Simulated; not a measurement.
```
Mo S O C
1.0
     3.13482    0.00000    0.00000
    -1.56741    2.71483    0.00000
     0.00000    0.00000   22.16897
Mo S O C
1 2 1 1
Direct
  0.00000 0.00000 0.25303
  0.33333 0.66667 0.32563
  0.66667 0.33333 0.18043
  0.33333 0.00000 0.45645
  0.33333 0.00000 0.50832
```

A point of a scan over the structure, not its minimum; not relaxed (largest force 1.7 eV/Å); computed without spin polarisation; PAW files of the earlier set (soft_1).

Computed with DFT PBE+D3(BJ), scalar-relativistic, plane waves, PAW.

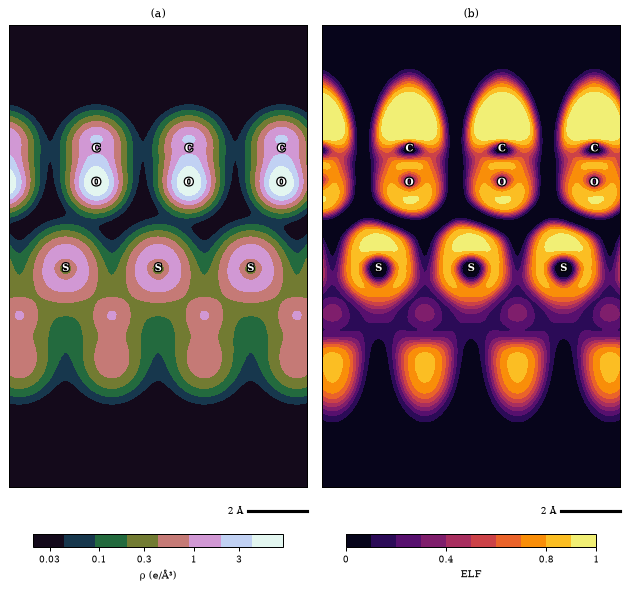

MoCS2O (slab). (a) valence charge density (pseudo); (b) electron localisation function on the (100) plane of the calculation cell, a cut from vacuum to vacuum.

The density is the valence pseudo-density of a PAW calculation; it isn't the true density close to the nuclei.

Question: Describe what can be read from this map.

Answer: The section cuts through S, O and C sites. Atoms just off the plane (Mo, 0.9 Å away and S, 0.9 Å away) can leave unmarked features too. C–O (1.15 Å): ρ at the midpoint is about 4 e/Å³; the ELF peaks at about 0.85 between the atoms. The density dies away to nearly zero in the vacuum. The ELF also peaks beside O, away from the bonds: lone-pair regions.

The PBE+D3(BJ) single point behind this (5 atoms in its input) needed 50 s on one thread of Arm Neoverse N1, with a peak memory of 0.46 GiB. The command was `dft run input.yaml --threads 1 --pin off --max-ram 3072MiB --backend cpu --events-out ev --progress --plain --runs-dir out`. The host was shared, so the time is rough. The program was a development build.
